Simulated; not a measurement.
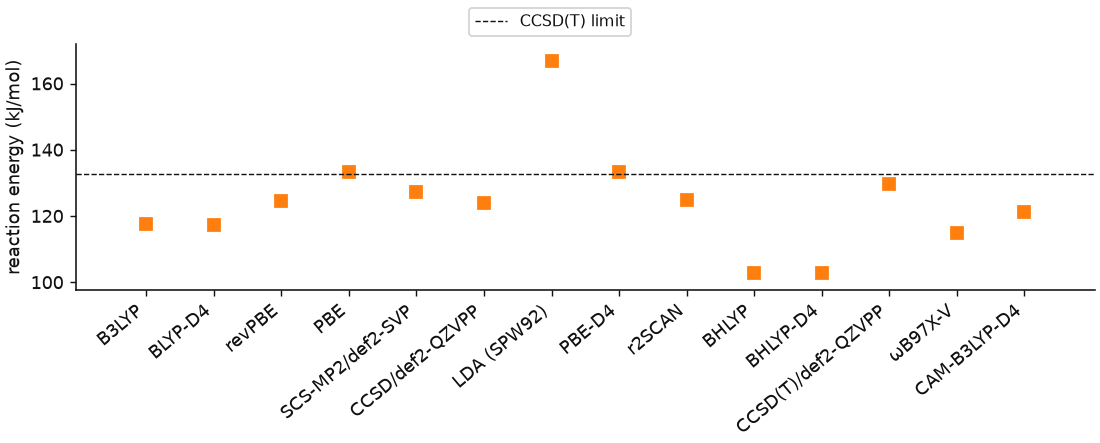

Electronic reaction energy of BHOF₂ (OB(F)F) + SiH₃ ([SiH3]) [doublet] → BOF₂ ([O]B(F)F) [doublet] + SiH₄ ([SiH4]) (SMILES in brackets) at several levels (functionals in def2-TZVPP unless a basis is named), isolated molecules at PBE0-D4 triple-zeta geometries, minima by their frequencies, no zero-point or thermal terms. The line is frozen-core CCSD(T) at the basis limit (scheme: direct). No dispersion term is added to B3LYP, revPBE, PBE, r2SCAN and BHLYP. The distance of SCS-MP2/def2-SVP, CCSD/def2-QZVPP and CCSD(T)/def2-QZVPP to the limit includes basis error. The limit lies 6.9 kJ/mol from CCSD(T)/def2-TZVPP, so the line itself is uncertain by a part of that.

Which level comes closest to the line (CCSD(T) limit), and which misses most?

Answer. Closest PBE (133.3 kJ/mol), against 132.6 kJ/mol; farthest LDA (SPW92) (166.7 kJ/mol).

What range do the values span, the line included?

Answer. From 102.8 kJ/mol (BHLYP) to 166.7 kJ/mol (LDA (SPW92)).
